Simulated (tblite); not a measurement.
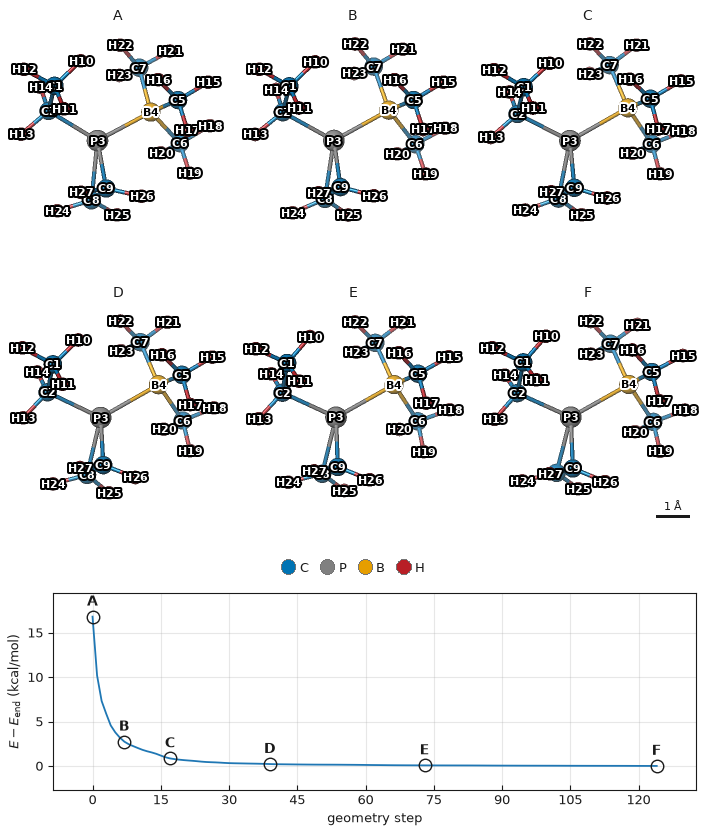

Frames of a relaxation of C7H18BP, marked on the history of the run. A ball-and-stick model, seen at a tilt.

All numbers below come from GFN2-xTB geometry optimisation, gas phase in tblite. 

What happens along the run?

Over 124 geometry steps the energy falls by 16.8 kcal/mol. The largest moves after the best rigid fit, 0.40 Å, are those of H13 and H14. By element the largest moves are H 0.40 Å, B 0.28 Å, C 0.26 Å, P 0.14 Å. Among the contacts that change: P3–B4 1.912 → 2.128 Å, C8–C9 1.452 → 1.518 Å, C2–P3 1.802 → 1.861 Å, C9–H26 1.125 → 1.081 Å. Among the angles between lasting bonds that change: C2–P3–C8 116.4° → 103.5°, C2–P3–C9 112.3° → 103.4°, P3–B4–C6 110.6° → 101.9°. From step 0 to 7: H atoms move most (0.12 Å), energy −14.1 kcal/mol. From step 7 to 17: B and H atoms move most (0.15 Å), energy −1.88 kcal/mol. From step 17 to 39: H13 moves most (0.15 Å), energy −0.64 kcal/mol. From step 39 to 73: H10 moves most (0.15 Å), energy −0.15 kcal/mol. From step 73 to 124: H atoms move most (0.13 Å), energy −0.06 kcal/mol.

```tsv
step	E − E(0), kcal/mol
0	0.00
1	-6.62
2	-9.49
3	-10.92
4	-12.24
5	-13.03
6	-13.62
7	-14.07
8	-14.37
9	-14.59
10	-14.80
16	-15.82
22	-16.23
28	-16.43
34	-16.53
40	-16.61
46	-16.64
52	-16.66
58	-16.68
64	-16.71
70	-16.74
76	-16.75
82	-16.75
88	-16.76
94	-16.77
100	-16.78
106	-16.79
112	-16.79
118	-16.80
124	-16.81
```
